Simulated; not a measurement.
## Electronic structure of C4H10B (SMILES C[B+]CCC) (charge +1) in real space

The calculation's input:

```
crystal:
  periodic: [false, false, false]
  atoms:
    - {symbol: C, position_ang: [-0.562946, -0.093580, 0.498875]}
    - {symbol: C, position_ang: [-0.880268, 2.785408, -0.098694]}
    - {symbol: C, position_ang: [0.768653, -0.740841, 0.020049]}
    - {symbol: C, position_ang: [1.995992, -0.135261, 0.676316]}
    - {symbol: B, position_ang: [-0.715794, 1.346577, 0.207506]}
    - {symbol: H, position_ang: [-0.686091, -0.201368, 1.598910]}
    - {symbol: H, position_ang: [-1.450864, -0.591256, 0.051469]}
    - {symbol: H, position_ang: [-1.885327, 3.132710, 0.207497]}
    - {symbol: H, position_ang: [-0.762309, 2.959585, -1.185172]}
    - {symbol: H, position_ang: [-0.120291, 3.380570, 0.441959]}
    - {symbol: H, position_ang: [0.692164, -1.813079, 0.252392]}
    - {symbol: H, position_ang: [0.828625, -0.667205, -1.076509]}
    - {symbol: H, position_ang: [1.957002, -0.220040, 1.773119]}
    - {symbol: H, position_ang: [2.904254, -0.654356, 0.339741]}
    - {symbol: H, position_ang: [2.123930, 0.931026, 0.420871]}
basis:
  gaussian: {orbitals: def2-SVPD}
hamiltonian: {xc: pbe0}
output: {forces: true, orbitals: {seedname: orbitals}}
total_charge: 1
```

Launched as:

```sh
dft run input.yaml --threads 2 --pin off --max-ram 4350MiB --events-out events.jsonl --progress --plain --runs-dir runs
```

Geometry: PBE0-D3(BJ)/def2-SVP.

Computed with isolated molecule in a Gaussian basis; Kohn-Sham density functional theory, functional PBE0.

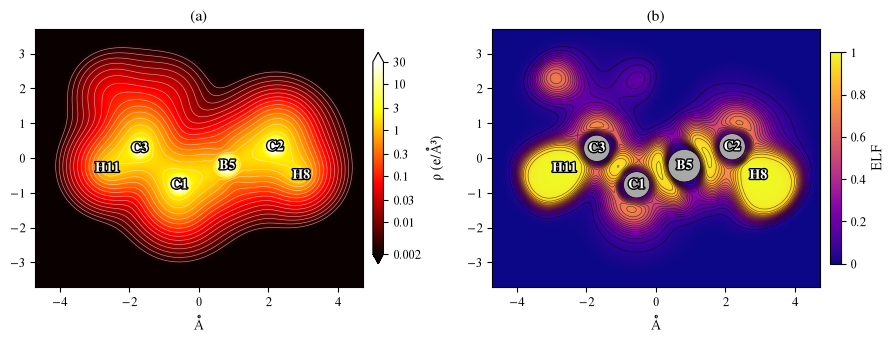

Figure 1. (a) total electron density; (b) ELF on the plane of atoms B5, C2 and H8. Grey discs cover the atomic cores in the ELF map.

Question: What does the map show?

Answer: Atoms in the plane: C, B and H.
C–B (1.48 Å): ρ is about 1.7 e/Å³ halfway; the ELF peaks at about 0.95 between the atoms; a covalent bond.
C–H (1.11 Å): ρ is about 1.9 e/Å³ halfway; the ELF climbs to about 1 towards the hydrogen, as it does in any bond to H (an ordinary covalent bond to hydrogen).

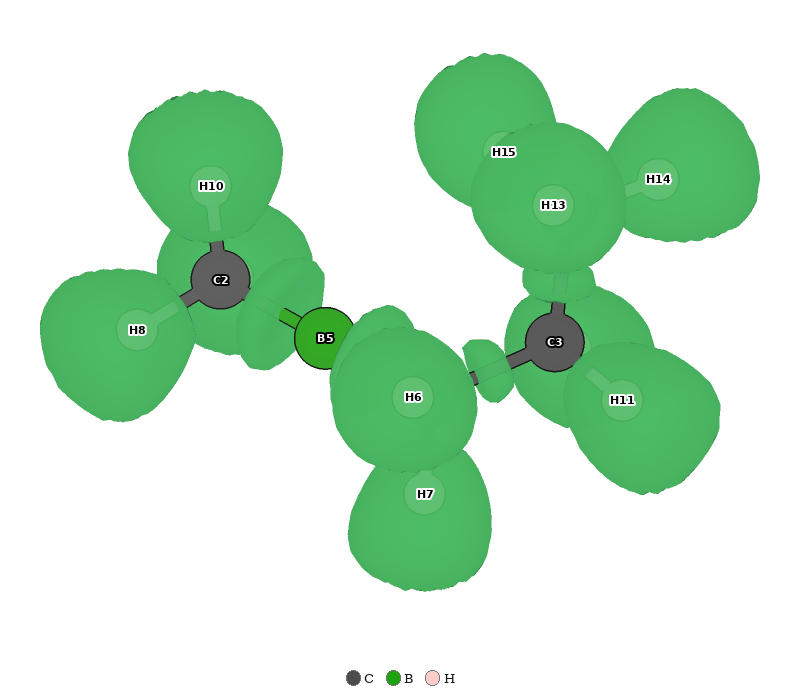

Figure 2. Isosurface of the ELF at 0.85 (green), seen at a tilt. Only the valence region is drawn (cores and ρ < 0.01 e/Å³ removed).

Question: Describe the localisation domains.

Answer: At this value the surface marks out two regions between bonded B–C atoms (shared pairs), two regions between bonded C–C atoms (shared pairs) and ten regions around hydrogen nuclei. Profiles from the grid: C–C (1.52 Å): the ELF peaks at about 0.95 between the atoms (localised, covalent bonding).

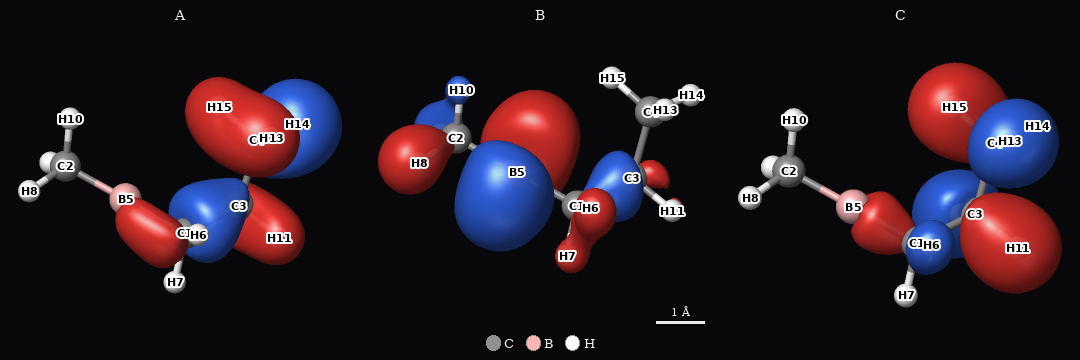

Figure 3. Three frontier orbitals at ±0.1 Å⁻³ᐟ² (blue and red are the two phases), in no order.

Question: Order the three orbitals by energy and name them.

Answer: A is the HOMO−1 (−14.29 eV). Its weight (Hirshfeld) is mainly on C4 (about 35 %), H14 (about 20 %), C3 (about 15 %), C1 (about 10 %) and H13 (about 10 %). C is the HOMO (−13.96 eV). Its weight (Hirshfeld) is mainly on C3 (about 25 %), C4 (about 20 %), H11 (about 10 %), H15 (about 10 %), H13 (about 10 %) and H12 (about 10 %). B is the LUMO (−7.20 eV). By Hirshfeld shares it lies mainly on B5 (about 55 %), C2 (about 10 %), C1 (about 10 %) and C3 (about 5 %).

Question: What is the HOMO–LUMO gap?

Answer: 6.76 eV between the orbital energies.

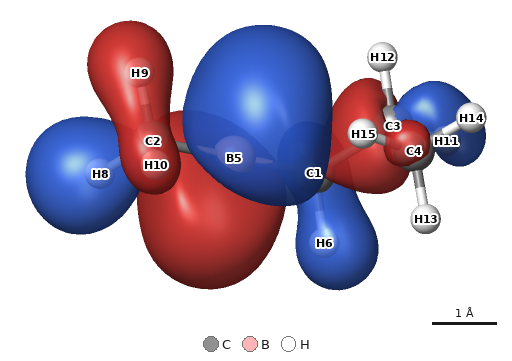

Figure 4. The LUMO at ±0.06 Å⁻³ᐟ² (red and blue are the two phases), seen from one side.

Question: What is the character of this orbital?

Answer: It lies mainly on B5 (about 55 %), C2 (about 10 %), C1 (about 10 %) and C3 (about 5 %). Its energy is −7.20 eV.

Run time: the run behind this (15 atoms in its input) took 2.8 s (wall time) on 2 threads of Intel Xeon 6975P-C (Granite Rapids). The host was shared, so the time is rough. The program was a development build.
